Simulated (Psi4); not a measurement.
Excited-state calculation of BSiH5 (part 1 of 3)

- system: BSiH5, SMILES B[SiH3]
- method: CIS/def2-SVP, RHF (Psi4 1.11)

The geometry comes from this level: PBE0-D4/def2-TZVP.

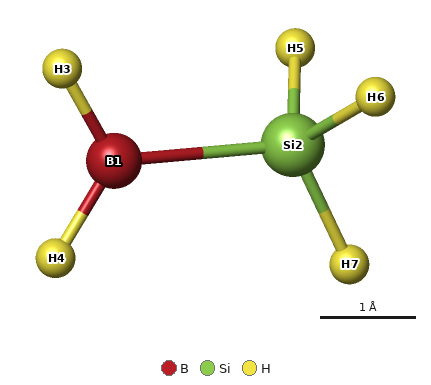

Figure 1. The structure as given in the input (ball-and-stick view, seen at a tilt; atoms are numbered from 1 in the order of the input). Bond lengths as drawn: B–H 1.19 to 1.20 Å, B–Si 2.01 Å and H–Si 1.49 Å.

## Input file (bh5si.dat)
```
memory 1.6 GB

molecule {
  0 1
  B     -0.08163617    -2.24688436     0.38607105
  Si     0.16837460     1.48400193    -0.28062433
  H     -2.12783162    -3.19477099     0.54820955
  H      1.71284776    -3.59520395     0.63381414
  H     -1.16407129     2.06622654    -2.69701713
  H     -1.17843321     2.86614761     1.77558667
  H      2.78640117     2.49217081    -0.45258941
  units au
  symmetry c1
}

set basis def2-SVP
set reference rhf
set tdscf_states 5
set tdscf_tda true
set tdscf_triplets only
set e_convergence 1e-05
set d_convergence 0.001
set maxiter 50

result = energy('td-scf')
print_variables()
```

Launched with:
```bash
psi4 -n 1 bh5si.dat bh5si.out
```

## The program's output
```
Psi4 1.11 release

   => Loading Basis Set <=

    Name: DEF2-SVP
    Role: ORBITAL
    Keyword: BASIS

         ---------------------------------------------------------
                                   SCF
                              RHF Reference
                        1 Threads,   1525 MiB Core
         ---------------------------------------------------------

  ==> Geometry <==

    Molecular point group: c1
    Full point group: C1

    Geometry (in Bohr), charge = 0, multiplicity = 1:

       Center              X                  Y                   Z               Mass
    ------------   -----------------  -----------------  -----------------  -----------------
         B           -0.168881012543    -2.642581604972     0.472251628516    11.009305360000
         SI           0.081129757457     1.088304685028    -0.194443751484    27.976926534650
         H           -2.215076462543    -3.590468234972     0.634390128516     1.007825032230
         H            1.625602917457    -3.990901194972     0.719994718516     1.007825032230
         H           -1.251316132543     1.670529295028    -2.610836551484     1.007825032230
         H           -1.265678052543     2.470450365028     1.861767248516     1.007825032230
         H            2.699156327457     2.096473565028    -0.366408831484     1.007825032230

  Running in c1 symmetry.

  Rotational constants: A =      2.11955  B =      0.35826  C =      0.34276 [cm^-1]
  Rotational constants: A =  63542.50969  B =  10740.23287  C =  10275.70418 [MHz]
  Nuclear repulsion =   47.564448940982651

  Charge       = 0
  Multiplicity = 1
  Electrons    = 24
  Nalpha       = 12
  Nbeta        = 12

  ==> Algorithm <==

  SCF Algorithm Type is DF.
  DIIS enabled.
  MOM disabled.
  Fractional occupation disabled.
  Guess Type is SAD.
  Energy threshold   = 1.00e-05
  Density threshold  = 1.00e-03
  Integral threshold = 1.00e-12

  ==> Primary Basis <==

  Basis Set: DEF2-SVP
    Blend: DEF2-SVP
    Number of shells: 29
    Number of basis functions: 57
    Number of Cartesian functions: 59
    Spherical Harmonics?: true
    Max angular momentum: 2

   => Loading Basis Set <=

    Name: (DEF2-SVP AUX)
    Role: JKFIT
    Keyword: DF_BASIS_SCF

  ==> Integral Setup <==

  DFHelper Memory: AOs need 0.008 GiB; user supplied 1.118 GiB.
  SCF_SUBTYPE=INCORE selected. In-core MEM_DF algorithm will be used.
  Using in-core AOs.

  ==> MemDFJK: Density-Fitted J/K Matrices <==

    J tasked:                   Yes
    K tasked:                   Yes
    wK tasked:                   No
    Memory [MiB]:              1144
    Algorithm:                 Core
    Schwarz Cutoff:           1E-12
    Mask sparsity (%):       0.0616
    Fitting Condition:        1E-10

   => Auxiliary Basis Set <=

  Basis Set: (DEF2-SVP AUX)
    Blend: DEF2-UNIVERSAL-JKFIT
    Number of shells: 93
    Number of basis functions: 293
    Number of Cartesian functions: 344
    Spherical Harmonics?: true
    Max angular momentum: 4

  Minimum eigenvalue in the overlap matrix is 4.7984508340E-03.
  Reciprocal condition number of the overlap matrix is 1.0311788935E-03.
    Using symmetric orthogonalization.

  ==> Pre-Iterations <==

  SCF Guess: Superposition of Atomic Densities via on-the-fly atomic UHF (no occupation information).

   -------------------------
    Irrep   Nso     Nmo
   -------------------------
     A         57      57
   -------------------------
    Total      57      57
   -------------------------

  ==> Iterations <==

                           Total Energy        Delta E     RMS |[F,P]|

   @DF-RHF iter SAD:  -315.53781525148628   -3.15538e+02   0.00000e+00
   @DF-RHF iter   1:  -316.33563372104430   -7.97818e-01   2.50340e-03 ADIIS/DIIS
   @DF-RHF iter   2:  -316.36559220773381   -2.99585e-02   8.21508e-04 ADIIS/DIIS
   @DF-RHF iter   3:  -316.36932473418244   -3.73253e-03   2.32398e-04 ADIIS/DIIS
   @DF-RHF iter   4:  -316.36968844065007   -3.63706e-04   4.28610e-05 DIIS
   @DF-RHF iter   5:  -316.36970124479416   -1.28041e-05   7.82374e-06 DIIS
   @DF-RHF iter   6:  -316.36970162525387   -3.80460e-07   1.58839e-06 DIIS
  Energy and wave function converged.

  ==> Post-Iterations <==

    Orbital Energies [Eh]
    ---------------------

    Doubly Occupied:

       1A    -68.739324     2A     -7.623821     3A     -6.113988
       4A     -4.224188     5A     -4.223951     6A     -4.223620
       7A     -0.747348     8A     -0.652173     9A     -0.516094
      10A     -0.478891    11A     -0.466446    12A     -0.421543

    Virtual:

      13A      0.045469    14A      0.178963    15A      0.207417
      16A      0.207666    17A      0.249242    18A      0.264210
      19A      0.304907    20A      0.332629    21A      0.402088
      22A      0.412628    23A      0.432810    24A      0.469914
      25A      0.497383    26A      0.525193    27A      0.634017
      28A      0.689348    29A      0.703914    30A      0.734851
      31A      0.776396    32A      0.791478    33A      0.889085
      34A      0.896589    35A      1.073799    36A      1.109117
      37A      1.164316    38A      1.203646    39A      1.340062
      40A      1.551684    41A      1.615742    42A      1.637077
      43A      1.641048    44A      1.765374    45A      1.783436
      46A      1.937691    47A      1.970739    48A      1.998668
      49A      2.040211    50A      2.079953    51A      2.119695
      52A      2.273230    53A      2.396479    54A      2.485199
      55A      2.492759    56A      2.818727    57A      2.893706

    Final Occupation by Irrep:
              A
    DOCC [    12 ]
    NA   [    12 ]
    NB   [    12 ]

  @DF-RHF Final Energy:  -316.36970162525387

   => Energetics <=

    Nuclear Repulsion Energy =             47.5644489409826505
    One-Electron Energy =                -531.0055771846551806
    Two-Electron Energy =                 167.0714266184187125
    Total Energy =                       -316.3697016252538106

Computation Completed

Properties will be evaluated at   0.000000,   0.000000,   0.000000 [a0]

Properties computed using the SCF density matrix

 Multipole Moments:

 ------------------------------------------------------------------------------------
     Multipole            Electronic (a.u.)      Nuclear  (a.u.)        Total (a.u.)
 ------------------------------------------------------------------------------------

 L = 1.  Multiply by 2.5417464519 to convert [e a0] to [Debye]
 Dipole X            :          0.1387689           -0.1158999            0.0228690
 Dipole Y            :         -0.9045421            0.6794414           -0.2251007
 Dipole Z            :          0.1624733           -0.1220477            0.0404257
 Magnitude           :                                                    0.2298425

 ------------------------------------------------------------------------------------

	total time  =          0 seconds =       0.00 minutes

******************************************************************************************
**********                               WARNING                                **********
**********       The names of excited state variables changed between 1.5       **********
**********     and 1.6. For a quick solution, remove the symmetry specifier     **********
**********   from the variable name. For full details, see 'Notes on Psivars'   **********
**********                        in the documentation.                         **********
******************************************************************************************

         ---------------------------------------------------------
                         TDSCF excitation energies
         ---------------------------------------------------------

  ==> Options <==

     Residual threshold  : 1.0000e-04
     Initial guess       : denominators
     Reference           : RHF
     Solver type         : TDA (Davidson)

  ==> Requested Excitations <==

      5 triplet states with A symmetry

  ==> Seeking the lowest 5 triplet states with A symmetry

                         Generalized Davidson Solver

  ==> Options <==

    Max number of iterations        = 60
    Eigenvector tolerance           = 1.0000e-04
    Max number of expansion vectors = 1000

  => Iterations <=
                           Max[D[value]]     Max[|R|]   # vectors
  DavidsonSolver iter   1:   3.29837e-01  1.13989e-01     20
  DavidsonSolver iter   2:   2.53253e-02  2.31443e-02     25
  DavidsonSolver iter   3:   1.54870e-03  1.18757e-02     30
  DavidsonSolver iter   4:   3.32065e-04  5.76803e-03     35
  DavidsonSolver iter   5:   4.07753e-05  1.37860e-03     40
  DavidsonSolver iter   6:   2.58340e-06  5.72438e-04     44
  DavidsonSolver iter   7:   3.43114e-07  1.87975e-04     47
  DavidsonSolver iter   8:   3.82316e-08  9.59830e-05     48      Converged

******************************************************************************************
**********                               WARNING                                **********
**********  Length-gauge rotatory strengths are **NOT** gauge-origin invariant  **********
******************************************************************************************

                                    Excitation Energy         Total Energy        Oscillator Strength             Rotatory Strength
     #   Sym: GS->ES (Trans)        au              eV              au          au (length)    au (velocity)    au (length)    au (velocity)
    ---- -------------------- --------------- --------------- --------------- --------------- --------------- --------------- ---------------
     1        A->A (3 A)       0.13189         3.58878        -316.23782       0.0000          0.0000          0.0000         -0.0000
     2        A->A (3 A)       0.19527         5.31356        -316.17443       0.0000          0.0000          0.0000         -0.0000
     3        A->A (3 A)       0.28506         7.75691        -316.08464       0.0000          0.0000          0.0000         -0.0000
     4        A->A (3 A)       0.30360         8.26126        -316.06611       0.0000          0.0000          0.0000         -0.0000
     5        A->A (3 A)       0.30678         8.34794        -316.06292       0.0000          0.0000          0.0000         -0.0000

Contributing excitations
Only contributions with abs(coeff) > 1.00e-01 will be printed:

Excited State    1 (3 A):   0.13189 au   345.48 nm f = 0.0000
  Sums of squares: Xssq =  1.000000e+00
      7a  ->  13a    -0.112356 ( 1.262%)
     12a  ->  13a    -0.967934 (93.690%)
     12a  ->  26a    -0.166588 ( 2.775%)

Excited State    2 (3 A):   0.19527 au   233.34 nm f = 0.0000
  Sums of squares: Xssq =  1.000000e+00
      9a  ->  13a    -0.774687 (60.014%)
      9a  ->  16a     0.133328 ( 1.778%)
      9a  ->  26a    -0.137549 ( 1.892%)
     11a  ->  13a    -0.578938 (33.517%)

Excited State    3 (3 A):   0.28506 au   159.84 nm f = 0.0000
  Sums of squares: Xssq =  1.000000e+00
     10a  ->  13a    -0.864541 (74.743%)
     10a  ->  16a    -0.366782 (13.453%)
     12a  ->  14a     0.229351 ( 5.260%)

Excited State    4 (3 A):   0.30360 au   150.08 nm f = 0.0000
  Sums of squares: Xssq =  1.000000e+00
      8a  ->  13a    -0.177568 ( 3.153%)
      9a  ->  13a    -0.494432 (24.446%)
      9a  ->  16a    -0.131380 ( 1.726%)
     10a  ->  14a     0.137326 ( 1.886%)
     10a  ->  15a     0.110948 ( 1.231%)
     10a  ->  17a    -0.143132 ( 2.049%)
     11a  ->  13a     0.676162 (45.720%)
     11a  ->  16a     0.359270 (12.908%)
     12a  ->  16a    -0.189905 ( 3.606%)

Excited State    5 (3 A):   0.30678 au   148.52 nm f = 0.0000
  Sums of squares: Xssq =  1.000000e+00
     10a  ->  13a     0.224517 ( 5.041%)
     11a  ->  14a     0.123699 ( 1.530%)
     12a  ->  14a     0.904107 (81.741%)
     12a  ->  17a     0.104547 ( 1.093%)
     12a  ->  18a     0.153537 ( 2.357%)

******************************************************************************************
**********                               WARNING                                **********
**********       The names of excited state variables changed between 1.5       **********
**********     and 1.6. For a quick solution, remove the symmetry specifier     **********
**********   from the variable name. For full details, see 'Notes on Psivars'   **********
**********                        in the documentation.                         **********
******************************************************************************************
```

The Psi4 run behind this (7 atoms in its input) took 1.7 s on one thread of Intel Xeon 6975P-C (Granite Rapids). The host was shared with other jobs, which can slow a run.
